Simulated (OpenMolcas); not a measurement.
## Run report: CO$_{2}$, excited-state calculation (part 1 of 3)

System: CO$_{2}$, SMILES O=C=O.
Method: CASPT2/6-31G** (OpenMolcas 26.06).

The geometry comes from this level: PBE0-D4/def2-TZVP.

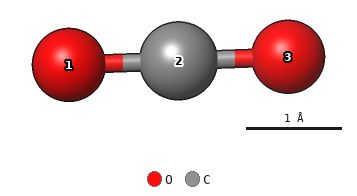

The input geometry (ball-and-stick view, seen at a tilt; atoms are numbered from 1 in the order of the input). Bond lengths as drawn: C–O 1.16 Å.

**The input**
```
&GATEWAY
 COORD=struct.xyz
 BASIS=6-31G**
 GROUP=NoSym

&SEWARD

&RASSCF
 FILEORB=$CurrDir/step2.RasOrb
 SPIN=1
 NACTEL=6 0 0
 INACTIVE=8
 RAS2=6
 CIROOT=3 3 1
 ORBLISTING=Nothing
 ORBAPPEAR=Compact

&CASPT2
 MULTISTATE=all
 IMAGINARY=0.2

&RASSI
 NROFJOBIPHS=1 all
 IPHNAMES
 JOBMIX
 EJOB
```

**File struct.xyz**
```
3

O      0.371620    -1.091900     0.088230
C      0.000120     0.000050     0.000070
O     -0.371750     1.091850    -0.088290
```

Hardware: 1 thread of Arm Neoverse N1, 16 GiB of memory available, shared host.

Launch command:
```bash
export MOLCAS_MEM=1860
pymolcas step3.inp > step3.log
```

**The program's output**
```
--- Start Module: gateway ---

                                              &GATEWAY

                       available to each process: 1.9 GB of memory, 1 thread

++    Symmetry information:
      ---------------------

                    Character Table for C1

                             E
                    a        1  x, y, xy, Rz, z, xz, Ry, yz, Rx, I
--

++    Basis set information:
      ----------------------

      Basis set label: O.6-31G**.........

      Electronic valence basis set:
      ------------------
      Associated Effective Charge   8.000000 au
      Associated Actual Charge      8.000000 au
      Nuclear Model: Point charge

      Shell  nPrim  nBasis  Cartesian Spherical Contaminant
         s      10       3        X
         p       4       2        X
         d       1       1        X

      Basis set label: C.6-31G**.........

      Electronic valence basis set:
      ------------------
      Associated Effective Charge   6.000000 au
      Associated Actual Charge      6.000000 au
      Nuclear Model: Point charge

      Shell  nPrim  nBasis  Cartesian Spherical Contaminant
         s      10       3        X
         p       4       2        X
         d       1       1        X

      Basis set label: O.6-31G**.........

      Electronic valence basis set:
      ------------------
      Associated Effective Charge   8.000000 au
      Associated Actual Charge      8.000000 au
      Nuclear Model: Point charge

      Shell  nPrim  nBasis  Cartesian Spherical Contaminant
         s      10       3        X
         p       4       2        X
         d       1       1        X
--

++    Molecular structure info:
      -------------------------

                    ************************************************
                    **** Cartesian Coordinates / bohr, angstrom ****
                    ************************************************

     Center  Label                x              y              z                     x              y              z
        1      O1               0.702260      -2.063392       0.166731              0.371620      -1.091900       0.088230
        2      C2               0.000227       0.000094       0.000132              0.000120       0.000050       0.000070
        3      O3              -0.702506       2.063297      -0.166844             -0.371750       1.091850      -0.088290

                    ***************************************
                    *    InterNuclear Distances / bohr    *
                    ***************************************

               1 O1            2 C2            3 O3
    1 O1       0.000000
    2 C2       2.185997        0.000000
    3 O3       4.371979        2.185983        0.000000

                    *******************************************
                    *    InterNuclear Distances / angstrom    *
                    *******************************************

               1 O1            2 C2            3 O3
    1 O1       0.000000
    2 C2       1.156780        0.000000
    3 O3       2.313552        1.156772        0.000000

                    **************************************
                    *    Valence Bond Angles / degree    *
                    **************************************
                          Atom centers                 Phi
                      1 O1       2 C2       3 O3       179.98
--

            Nuclear Potential Energy             58.55471184 au

--- Stop Module: gateway /rc=_RC_ALL_IS_WELL_ ---

--- Start Module: seward ---

                                              &SEWARD

                       available to each process: 1.9 GB of memory, 1 thread

               SEWARD will generate:
                  Multipole Moment integrals up to order  2
                  Kinetic Energy integrals
                  Nuclear Attraction integrals (point charge)
                  One-Electron Hamiltonian integrals
                  Velocity integrals
                  Orbital angular momentum around ( -0.0000  -0.0000  -0.0000 )
                  Velocity quadrupole around ( -0.0000  -0.0000  -0.0000 )
                  Two-Electron Repulsion integrals

                   Integrals are discarded if absolute value <: 1.00E-14
                   Integral cutoff threshold is set to       <: 1.00E-16

            Nuclear Potential Energy             58.55471184 au

      Basis set specifications :
      Symmetry species         a
      Basis functions           45

--- Stop Module: seward /rc=_RC_ALL_IS_WELL_ ---
--- Module seward spent 1 second ---

--- Start Module: rasscf ---

                                              &RASSCF

                       available to each process: 1.9 GB of memory, 1 thread

      Header of the ONEINT file:
      --------------------------

      OrdInt status: non-squared

      Cartesian coordinates in angstrom:
      -----------------------------------------------------
      No.  Label        X            Y            Z
      -----------------------------------------------------
       1   O1         0.37162000  -1.09190000   0.08823000
       2   C2         0.00012000   0.00005000   0.00007000
       3   O3        -0.37175000   1.09185000  -0.08829000
      -----------------------------------------------------
      Nuclear repulsion energy =   58.55471184

++    Wave function specifications:
      -----------------------------

      Number of closed shell electrons          16
      Number of electrons in active shells       6
      Max number of holes in RAS1 space          0
      Max nr of electrons in RAS3 space          0
      Number of inactive orbitals                8
      Number of active orbitals                  6
      Number of secondary orbitals              31
      Spin quantum number                      0.0
      State symmetry                             1
--

++    Orbital specifications:
      -----------------------

      Symmetry species                           1
                                                 a
      Frozen orbitals                            0
      Inactive orbitals                          8
      Active orbitals                            6
      RAS1 orbitals                              0
      RAS2 orbitals                              6
      RAS3 orbitals                              0
      Secondary orbitals                        31
      Deleted orbitals                           0
      Number of basis functions                 45
--

++    CI expansion specifications:
      ----------------------------

      Number of CSFs                           175
      Number of spin combinations              210
      Number of determinants                   400
      Number of root(s) required                 3
      Root chosen for geometry opt.              3
      CI roots used                              1     2     3
      weights                                0.333 0.333 0.333
      highest root included in the CI            3
      max. size of the explicit Hamiltonian    175
--

++    Optimization specifications:
      ----------------------------

      RASSCF algorithm: Conventional
      Maximum number of macro iterations       200
      Maximum number of SX iterations          100
      Threshold for RASSCF energy            1.000E-08
      Threshold for max MO rotation          1.000E-01
      Threshold for max BLB element          1.000E-04
      Level shift parameter                  5.000E-01
      Make Quasi-Newton update
--

      The MO-coefficients are taken from the file:
      step2.RasOrb
      Title: RASSCF average (pseudo-natural) orbitals

      Total molecular charge    0.00

      ************************************************************************************************************************
      *                                            Wave function control section                                             *
      ************************************************************************************************************************

                                         RASSCF iterations: Energy and convergence statistics
                                         ----------------------------------------------------

          iter iter root      energy       change     param      element    value   shift minimum  type update hh:mm:ss
 Nr of preliminary CI iterations:   1
        1   1    3    0  -187.46157579    0.00E+00   9.86E-06    6  25 1  3.56E-06   0.15   0.00    SX    NO    0:00:00
        2   1    3    0  -187.46157579   -8.03E-11  -9.72E-06   12  15 1 -1.01E-06   0.15   0.00    SX    NO    0:00:00
        3   1    3    0  -187.46157579   -3.85E-11  -8.60E-06   12  15 1 -8.43E-07   0.15   0.00    SX    NO    0:00:00
        4   1    3    0  -187.46157579   -2.61E-11  -7.59E-06   12  15 1 -7.15E-07   0.15   0.00    SX    NO    0:00:00
      Convergence after  4 iterations
        5   1    3    0  -187.46157579   -1.88E-11  -7.59E-06   12  15 1 -6.10E-07   0.15   0.00    SX    NO    0:00:00

      ************************************************************************************************************************
                                                      Wave function printout:
                       occupation of active orbitals, and spin coupling of open shells (u,d: Spin up or down)
      ************************************************************************************************************************

      Note: transformation to natural orbitals
      has been made, which may change the order of the CSFs.

      printout of CI-coefficients larger than  0.05 for root  1
      energy=    -187.694823
      conf/sym  111111     Coeff  Weight
             1  222000  -0.96971 0.94034
             6  2u20d0  -0.06127 0.00375
             8  u22d00   0.07015 0.00492
            11  220200   0.09766 0.00954
            18  2udud0  -0.08652 0.00749
            26  u2du0d   0.05594 0.00313
            31  202020   0.08574 0.00735
            41  022200   0.07745 0.00600
            47  2uudd0  -0.10969 0.01203

      printout of CI-coefficients larger than  0.05 for root  2
      energy=    -187.359365
      conf/sym  111111     Coeff  Weight
             3  22u0d0  -0.95861 0.91894
            24  u2dud0  -0.17875 0.03195
            37  ud2020   0.13610 0.01852
            50  u2udd0  -0.10645 0.01133
            88  02u2d0  -0.10930 0.01195

      printout of CI-coefficients larger than  0.05 for root  3
      energy=    -187.330540
      conf/sym  111111     Coeff  Weight
             2  22ud00  -0.72302 0.52276
             6  2u20d0  -0.64623 0.41761
            23  u2d200  -0.18414 0.03391
            31  202020   0.07672 0.00589
            53  uu2dd0  -0.05640 0.00318
           112  0u22d0  -0.08065 0.00650

      Natural orbitals and occupation numbers for root  1
      sym 1:   1.979991   1.961299   1.954281   0.059413   0.038780   0.006235

      Natural orbitals and occupation numbers for root  2
      sym 1:   1.909276   1.977190   1.019820   0.073038   1.018354   0.002323

      Natural orbitals and occupation numbers for root  3
      sym 1:   1.949056   1.558823   1.435730   0.609798   0.441612   0.004981

      ************************************************************************************************************************
      *                                                    Final results                                                     *
      ************************************************************************************************************************

++    Final optimization conditions:
      ------------------------------

      Average CI energy                            -187.46157579
      RASSCF energy for state  3                   -187.33054024
      Super-CI energy                                -0.00000000
      RASSCF energy change                           -0.00000000
      Max change in MO coefficients               8.281E-06
      Max non-diagonal density matrix element    -7.594E-06
      Maximum BLB matrix element                 -6.103E-07
      (orbital pair  12,  15 in symmetry   1)
      Norm of electronic gradient            6.207E-02
--

      Final state energy(ies):
      ------------------------

::    RASSCF root number  1 Total energy:   -187.69482255
::    RASSCF root number  2 Total energy:   -187.35936459
::    RASSCF root number  3 Total energy:   -187.33054024
      Von Neumann Entropy (Root   1) =  0.36156

      Mulliken population analysis for root number:  1
      -----------------------------------------------

++    Molecular charges:
      ------------------

      Mulliken charges per centre
      ---------------------------

                O1      C2      O3
      Total    8.4477  5.1690  8.3833

      N-E     -0.4477  0.8310 -0.3833

      Total electronic charge=   22.000000

      Total            charge=   -0.000000
--

      Expectation values of various properties for root number:  1
      -----------------------------------------------------------

++    Molecular properties:
      ---------------------
```

The OpenMolcas run behind this (3 atoms in its input) took 6 s (wall time) on one thread of Arm Neoverse N1. The machine was shared with other jobs, which can slow a run.
